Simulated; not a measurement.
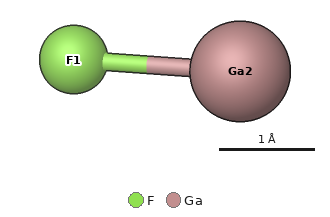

Figure 1. The input geometry (ball-and-stick view, seen at a tilt; atoms are numbered from 1 in the order of the input). Sticks mark near contacts.

**Geometry relaxation of GaF**

GaF, SMILES [F][Ga], computed with CCSD(T)/6-31G*, RHF.

The atoms were displaced at random from an optimised geometry. Figures and captions count atoms from 1; the log counts them from 0 in places.

**The program's output**
```
The last accepted step is kept in runs//last_step.txt (removed where the run ends without a failure and the disk answers)
Functional definition: HF
  name "HF"
  exchange = exact_x
  correlation = 0
these checks for a lower state are left out or cut short: cluster_reference, increment
474 factors; integrals over basis functions are off by at most 2.7e-4 eV
mean field evaluation 1: about -55031.6334 eV, gradient 3.3e1 eV
mean field evaluation 2: about -55031.6519 eV, gradient 3.3e1 eV
mean field evaluation 4: about -55033.8003 eV, gradient 1.5e0 eV
mean field evaluation 8: about -55033.8144 eV, gradient 2.1e-1 eV
mean field -55033.81459599 eV, -2022.4553831433 hartree, gradient 2.3e-6 eV, S^2 0.000000; 0 other end points of the search recorded, 0 dependent functions left out
10 core orbitals not correlated: weight in the atoms' cores, before any rotation towards them, 1.000 or more for the frozen orbitals, at most 0.000 for the correlated occupied ones
reference -55033.81459599 eV, -2022.4553831433 hartree; 10, 10 occupied and 26, 26 virtual orbitals, 474 factors
second order -10.94949018 eV of doubles, -0.00000000 eV of singles
cycle   1  -10.24171723 eV  change    7.1e-1 eV  update   1.1e-1
cycle   2  -10.63231779 eV  change   -3.9e-1 eV  update   4.1e-2
cycle   3  -10.72941494 eV  change   -9.7e-2 eV  update   2.3e-2
cycle   4  -10.71468639 eV  change    1.5e-2 eV  update   5.6e-3
cycle   5  -10.71006065 eV  change    4.6e-3 eV  update   2.6e-3
cycle   6  -10.71179768 eV  change   -1.7e-3 eV  update   8.8e-4
cycle   7  -10.71168842 eV  change    1.1e-4 eV  update   3.1e-4
cycle   8  -10.71149338 eV  change    2.0e-4 eV  update   9.7e-5
cycle   9  -10.71151984 eV  change   -2.6e-5 eV  update   2.8e-5
cycle  10  -10.71154140 eV  change   -2.2e-5 eV  update   8.2e-6
perturbative correction -0.22864547 eV, -0.0084025661 hartree
the calculation of the forces begins
mean field evaluation 16: about -55033.7933 eV, gradient 2.5e-1 eV
relax step   1: F+E_penalty+E_count = -55044.75478286 eV  Δ(F+E_penalty+E_count) = +0.000e0 eV  max|allowed force component| = 1.485e0 eV/Å  Δτ_max = 0.0000 Å  (48 SCF iters, accepted)
these checks for a lower state are left out or cut short: starts, cluster_reference, orbital_swaps, neighbouring_geometries, increment
474 factors; integrals over basis functions are off by at most 3.0e-4 eV
mean field -55033.87511303 eV, -2022.4576071033 hartree, gradient 3.0e-6 eV, S^2 0.000000; 0 other end points of the search recorded, 0 dependent functions left out
10 core orbitals not correlated: weight in the atoms' cores, before any rotation towards them, 1.000 or more for the frozen orbitals, at most 0.000 for the correlated occupied ones
reference -55033.87511303 eV, -2022.4576071033 hartree; 10, 10 occupied and 26, 26 virtual orbitals, 474 factors
second order -10.93801655 eV of doubles, -0.00000000 eV of singles
cycle   1  -10.23526806 eV  change    7.0e-1 eV  update   1.1e-1
cycle   2  -10.62386263 eV  change   -3.9e-1 eV  update   4.0e-2
cycle   3  -10.71737751 eV  change   -9.4e-2 eV  update   2.2e-2
cycle   4  -10.70237184 eV  change    1.5e-2 eV  update   5.1e-3
cycle   5  -10.69829319 eV  change    4.1e-3 eV  update   2.4e-3
cycle   6  -10.69991543 eV  change   -1.6e-3 eV  update   7.8e-4
cycle   7  -10.69976490 eV  change    1.5e-4 eV  update   2.7e-4
cycle   8  -10.69960183 eV  change    1.6e-4 eV  update   8.6e-5
cycle   9  -10.69962666 eV  change   -2.5e-5 eV  update   2.4e-5
cycle  10  -10.69964481 eV  change   -1.8e-5 eV  update   6.6e-6
perturbative correction -0.22632190 eV, -0.0083171763 hartree
the calculation of the forces begins
relax step   2: F+E_penalty+E_count = -55044.80107974 eV  Δ(F+E_penalty+E_count) = -4.630e-2 eV  max|allowed force component| = 7.307e-1 eV/Å  Δτ_max = 0.0206 Å  (43 SCF iters, accepted)
these checks for a lower state are left out or cut short: starts, cluster_reference, orbital_swaps, neighbouring_geometries, increment
474 factors; integrals over basis functions are off by at most 3.4e-4 eV
mean field evaluation 32: about -55033.9018 eV, gradient 4.9e-4 eV
mean field -55033.90182098 eV, -2022.4585886026 hartree, gradient 3.2e-6 eV, S^2 0.000000; 0 other end points of the search recorded, 0 dependent functions left out
10 core orbitals not correlated: weight in the atoms' cores, before any rotation towards them, 1.000 or more for the frozen orbitals, at most 0.000 for the correlated occupied ones
reference -55033.90182098 eV, -2022.4585886026 hartree; 10, 10 occupied and 26, 26 virtual orbitals, 474 factors
second order -10.92589081 eV of doubles, -0.00000000 eV of singles
cycle   1  -10.22788190 eV  change    7.0e-1 eV  update   1.1e-1
cycle   2  -10.61457628 eV  change   -3.9e-1 eV  update   3.9e-2
cycle   3  -10.70486635 eV  change   -9.0e-2 eV  update   2.1e-2
cycle   4  -10.68972236 eV  change    1.5e-2 eV  update   4.8e-3
cycle   5  -10.68610509 eV  change    3.6e-3 eV  update   2.2e-3
cycle   6  -10.68761699 eV  change   -1.5e-3 eV  update   6.9e-4
cycle   7  -10.68744741 eV  change    1.7e-4 eV  update   2.4e-4
cycle   8  -10.68730846 eV  change    1.4e-4 eV  update   7.7e-5
cycle   9  -10.68733115 eV  change   -2.3e-5 eV  update   2.2e-5
cycle  10  -10.68734700 eV  change   -1.6e-5 eV  update   5.6e-6
perturbative correction -0.22422192 eV, -0.0082400036 hartree
the calculation of the forces begins
relax step   3: F+E_penalty+E_count = -55044.81338990 eV  Δ(F+E_penalty+E_count) = -1.231e-2 eV  max|allowed force component| = 9.146e-2 eV/Å  Δτ_max = 0.0185 Å  (43 SCF iters, accepted)
these checks for a lower state are left out or cut short: starts, cluster_reference, orbital_swaps, neighbouring_geometries, increment
474 factors; integrals over basis functions are off by at most 3.3e-4 eV
mean field -55033.90049088 eV, -2022.4585397222 hartree, gradient 2.9e-6 eV, S^2 0.000000; 0 other end points of the search recorded, 0 dependent functions left out
10 core orbitals not correlated: weight in the atoms' cores, before any rotation towards them, 1.000 or more for the frozen orbitals, at most 0.000 for the correlated occupied ones
reference -55033.90049088 eV, -2022.4585397222 hartree; 10, 10 occupied and 26, 26 virtual orbitals, 474 factors
second order -10.92717560 eV of doubles, -0.00000000 eV of singles
cycle   1  -10.22868632 eV  change    7.0e-1 eV  update   1.1e-1
cycle   2  -10.61557391 eV  change   -3.9e-1 eV  update   3.9e-2
cycle   3  -10.70618596 eV  change   -9.1e-2 eV  update   2.1e-2
cycle   4  -10.69105025 eV  change    1.5e-2 eV  update   4.8e-3
cycle   5  -10.68738818 eV  change    3.7e-3 eV  update   2.2e-3
cycle   6  -10.68891027 eV  change   -1.5e-3 eV  update   7.0e-4
cycle   7  -10.68874237 eV  change    1.7e-4 eV  update   2.5e-4
cycle   8  -10.68860147 eV  change    1.4e-4 eV  update   7.8e-5
cycle   9  -10.68862464 eV  change   -2.3e-5 eV  update   2.2e-5
cycle  10  -10.68864091 eV  change   -1.6e-5 eV  update   5.7e-6
perturbative correction -0.22443120 eV, -0.0082476945 hartree
the calculation of the forces begins
relax step   4: F+E_penalty+E_count = -55044.81356298 eV  Δ(F+E_penalty+E_count) = -1.731e-4 eV  max|allowed force component| = 2.745e-3 eV/Å  Δτ_max = 0.0018 Å  (33 SCF iters, accepted)
these checks for a lower state are left out or cut short: cluster_reference, increment
474 factors; integrals over basis functions are off by at most 3.3e-4 eV
mean field -55033.90049088 eV, -2022.4585397222 hartree, gradient 2.9e-6 eV, S^2 0.000000; 1 other end points of the search recorded, 0 dependent functions left out
10 core orbitals not correlated: weight in the atoms' cores, before any rotation towards them, 1.000 or more for the frozen orbitals, at most 0.000 for the correlated occupied ones
reference -55033.90049088 eV, -2022.4585397222 hartree; 10, 10 occupied and 26, 26 virtual orbitals, 474 factors
second order -10.92717560 eV of doubles, -0.00000000 eV of singles
cycle   1  -10.22868632 eV  change    7.0e-1 eV  update   1.1e-1
cycle   2  -10.61557391 eV  change   -3.9e-1 eV  update   3.9e-2
cycle   3  -10.70618596 eV  change   -9.1e-2 eV  update   2.1e-2
cycle   4  -10.69105025 eV  change    1.5e-2 eV  update   4.8e-3
cycle   5  -10.68738818 eV  change    3.7e-3 eV  update   2.2e-3
cycle   6  -10.68891027 eV  change   -1.5e-3 eV  update   7.0e-4
cycle   7  -10.68874237 eV  change    1.7e-4 eV  update   2.5e-4
cycle   8  -10.68860147 eV  change    1.4e-4 eV  update   7.8e-5
cycle   9  -10.68862464 eV  change   -2.3e-5 eV  update   2.2e-5
cycle  10  -10.68864091 eV  change   -1.6e-5 eV  update   5.7e-6
perturbative correction -0.22443120 eV, -0.0082476945 hartree
the calculation of the forces begins
mean field evaluation 64: about -55033.9005 eV, gradient 2.9e-6 eV
```

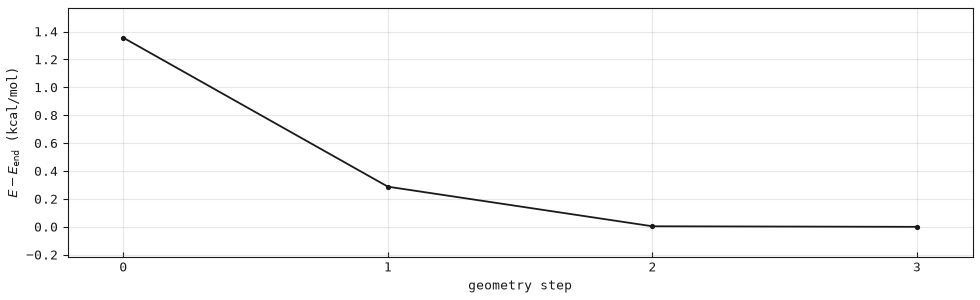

Figure 2. Progress of the relaxation, step by step (the first geometry is step 0 here and step 1 in the log).

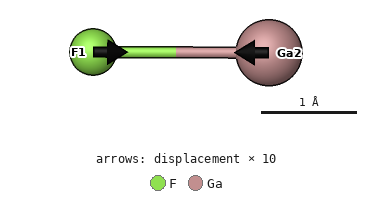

Figure 3. The starting structure with the displacements as black arrows, magnified 10 times (ball-and-stick view, seen at a tilt). The two geometries are laid on each other by the best rigid fit. The largest moves after the best rigid fit, 0.037 Å, are those of F1 and Ga2. By element the largest moves are Ga 0.037 Å, F 0.037 Å. Among the contacts that change: F1–Ga2 1.853 → 1.778 Å. The energy falls by 1.36 kcal/mol in 3 geometry steps. The largest force component goes from 1.5 to 0.0027 eV/Å. (Atoms are counted from 1 in the order of the input.)

```
Total energy: -55044.81356298 eV, -2022.8595877250 hartree
Atom 0 at     0.028962     0.045863     0.027562 Å, force     0.000095     0.000077    -0.002745 eV/Å
Atom 1 at    -0.032509    -0.003694     1.803775 Å, force    -0.000095    -0.000077     0.002745 eV/Å
Dipole moment:    -0.012619    -0.010173     0.364624 e Å
Checks for a lower state left out: cluster_reference, increment
```

**Trajectory as extended XYZ (Å, eV, eV/Å), 4 frames, from step=1 to step=4**
```
2
Properties=species:S:1:pos:R:3:forces:R:3 step=1 energy=-55044.75478
F     0.0303    0.0469   -0.0097   -0.0514  -0.0414   1.4851
Ga   -0.0338   -0.0047    1.8410    0.0514   0.0414  -1.4851
2
Properties=species:S:1:pos:R:3:forces:R:3 step=2 energy=-55044.80108
F     0.0295    0.0463    0.0109   -0.0253  -0.0204   0.7307
Ga   -0.0331   -0.0042    1.8204    0.0253   0.0204  -0.7307
2
Properties=species:S:1:pos:R:3:forces:R:3 step=3 energy=-55044.81339
F     0.0289    0.0458    0.0294    0.0032   0.0026  -0.0915
Ga   -0.0324   -0.0036    1.8019   -0.0032  -0.0026   0.0915
2
Properties=species:S:1:pos:R:3:forces:R:3 step=4 energy=-55044.81356
F     0.0290    0.0459    0.0276    0.0001   0.0001  -0.0027
Ga   -0.0325   -0.0037    1.8038   -0.0001  -0.0001   0.0027
```

The run was set up as follows.

**Input file**
```yaml
crystal:
  periodic: [false, false, false]
  atoms:
    - symbol: F
      position_ang: [0.030252, 0.046903, -0.009700]
    - symbol: Ga
      position_ang: [-0.033799, -0.004734, 1.841037]
basis:
  gaussian:
    orbitals: 6-31G_st_-spherical.json
correlation:
  method: ccsd_t
scf:
  omitted_lower_state_checks: [cluster_reference, increment]
relax:
  f_tol: 0.003
```

Launch command:
```bash
dft run in.yaml --threads 1 --pin off --max-ram 3480MiB --events-out events.jsonl --progress --plain --runs-dir runs
```

**Summary**

```csv
quantity,value
outcome,converged
total energy,−2022.859588 hartree
SCF energy,−2022.458540 hartree
MP2 energy,−2022.860106 hartree
CCSD energy,−2022.851340 hartree
correlation energy,−0.401048 hartree
(T) correction,−0.008248 hartree
basis functions,46
largest force,0.003 eV/Å
T1 diagnostic,0.017
SCF solution under orbital rotations,stable
hardware,"1 thread of Arm Neoverse V1, 24 GiB of memory available, shared host"
wall time,9 s
peak memory,0.12 GiB
```
